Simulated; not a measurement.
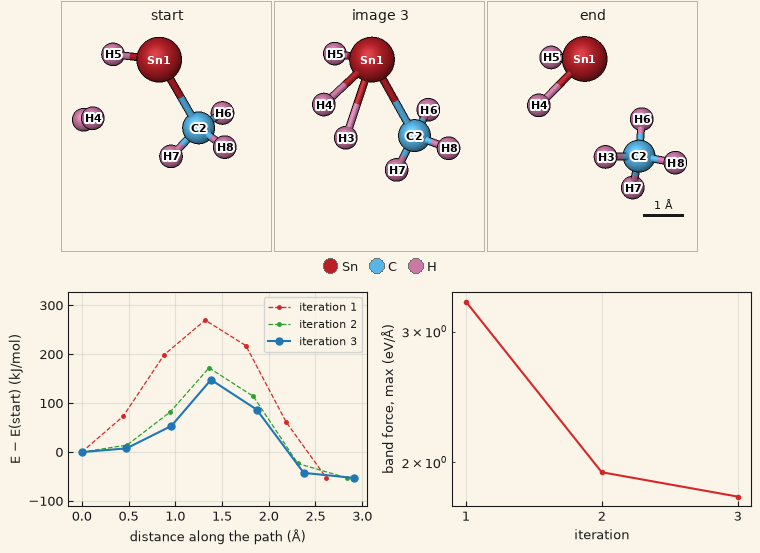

NEB run on CH6Sn, made up of CH4Sn and H$_{2}$. Images are numbered from 0 (start) to 6 (end). The plot follows the band through its iterations. A ball-and-stick model, seen at a tilt.

The calculation used RKS PBE0-D4/def2-SVP. Run with 5 movable images; climbing image.

### Judge this run.

The result isn't final. The band hadn't converged when the run stopped after 3 iterations. The largest component of the band force went from 3.3 to 1.8 eV/Å. The barrier read from it is provisional. The largest force component is 0.43 eV/Å at the start and 0.24 eV/Å at the end; unless such forces sit on atoms held in place, that end is no minimum, and the barrier measured from it can be far off. The settings are unsound (too few iterations), so the numbers of this run aren't to be trusted. The first iteration put the highest image at 269.8 kJ/mol. The energy climbs by 147.9 kJ/mol to image 3 and then falls by 200.7 kJ/mol, so the end point sits at −52.8 kJ/mol.

Limits of the set-up: the start holds two separate molecules, 2.4 Å apart at their closest, whose relative position is a soft coordinate.

The run behind this (8 atoms in its input) lasted 22 s of wall time on 2 threads of Arm Neoverse V2. Command: `dft run in.yaml --threads 2 --pin off --events-out ev --progress --plain --max-ram 4352MiB`. The host was shared, and the program was a development build.
